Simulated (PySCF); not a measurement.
## Atomic calculation for Br²⁺

Br²⁺, configuration 1s2 2s2 2p6 3s2 3p6 3d10 4s1 4p3 5s1, multiplicity 6. Computed at this level: unrestricted LDA, aug-cc-pwCVDZ-PP with ECP10, scalar-relativistic core potential (PySCF).

## Input
```python
from pyscf import gto, scf, dft, mp, cc
mol = gto.M(atom="Br 0 0 0", charge=2, spin=5, symmetry="D2h",
            basis="aug-cc-pwCVDZ-PP",
            ecp="aug-cc-pwCVDZ-PP")
mf = dft.UKS(mol, xc="LDA,VWN")
mf.irrep_nelec = {'Ag': (5, 3), 'B1g': (1, 1), 'B2g': (1, 1), 'B3g': (1, 1), 'B1u': (2, 1), 'B2u': (2, 1), 'B3u': (2, 1)}
mf.kernel()
```

The script is an equivalent of what the driver set up; the driver started from orbitals of its own, so the log can be shorter than this script's would be, and it computed the properties (radii, ⟨L²⟩, response) afterwards. It held the occupations shell by shell, which the script's counts by irreducible representation don't always enforce.

## Log (extracts)
```
damping factor = 0
level_shift factor = 0
DIIS = <class 'pyscf.scf.diis.CDIIS'>
diis_start_cycle = 1
diis_space = 10
diis_damp = 0
SCF conv_tol = 1e-09
SCF conv_tol_grad = None
number electrons alpha = 14  beta = 9
XC functionals = LDA,VWN
    P. A. M. Dirac.,  Math. Proc. Cambridge Philos. Soc. 26, 376 (1930)
    F. Bloch.,  Z. Phys. 57, 545 (1929)
    S. H. Vosko, L. Wilk, and M. Nusair.,  Can. J. Phys. 58, 1200 (1980)
cycle= 1 E= -413.914660486702  delta_E= -0.0139  |g|= 0.163  |ddm|= 1.41
cycle= 2 E= -413.915064757419  delta_E= -0.000404  |g|= 0.145  |ddm|= 0.41
cycle= 3 E= -413.916875841304  delta_E= -0.00181  |g|= 0.00195  |ddm|= 0.216
cycle= 4 E= -413.916876722015  delta_E= -8.81e-07  |g|= 2.15e-05  |ddm|= 0.00985
cycle= 5 E= -413.916876722213  delta_E= -1.98e-10  |g|= 6.83e-07  |ddm|= 0.000113
converged SCF energy = -413.916876722213  <S^2> = 8.7505297  2S+1 = 6.0001766
```

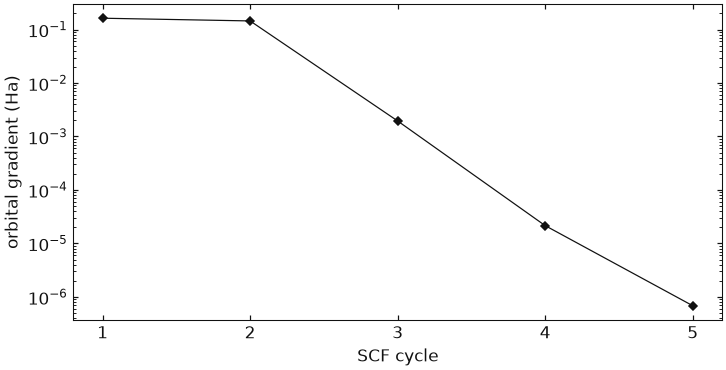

Convergence: orbital gradient against the SCF cycle. The residual falls at every step. It goes from 0.16 to 6.8×10⁻⁷ in 5 steps.

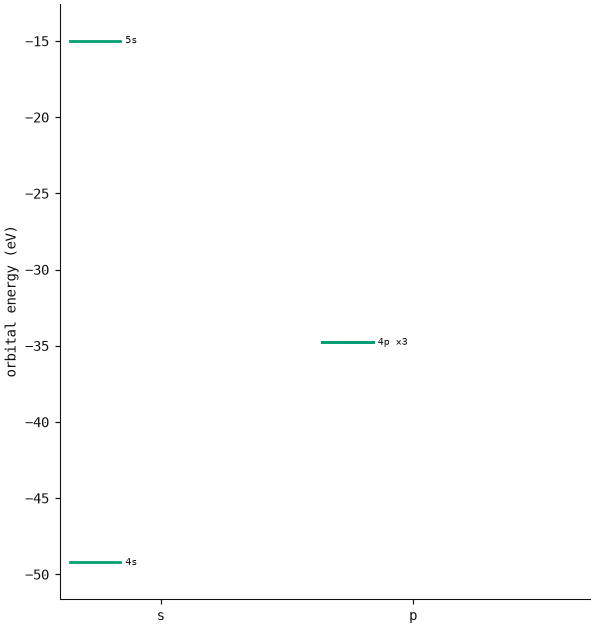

Orbital energies of the mean field, from the top down to −49.2 eV, by angular momentum, α spin at the left of each column and β at the right; ×n counts the orbitals under one label. Empty levels that the record names by l alone aren't drawn. The highest filled orbital is 5s α at −15.0 eV, the lowest empty one s β at −44.2 eV.

## Results in brief

| quantity | value |
| --- | --- |
| outcome | converged |
| total energy (valence electrons, under a core potential) | −413.916877 hartree |
| ⟨S²⟩ | 8.751 |
| SCF iterations | 5 |
| hardware | 1 CPU thread, shared host |

## Remarks

The driver held the occupations shell by shell, and empty d levels lie below the filled 5s. The script shown fixes the counts by irreducible representation only, so by itself it can fall to another configuration. This is not the ground configuration of the species.
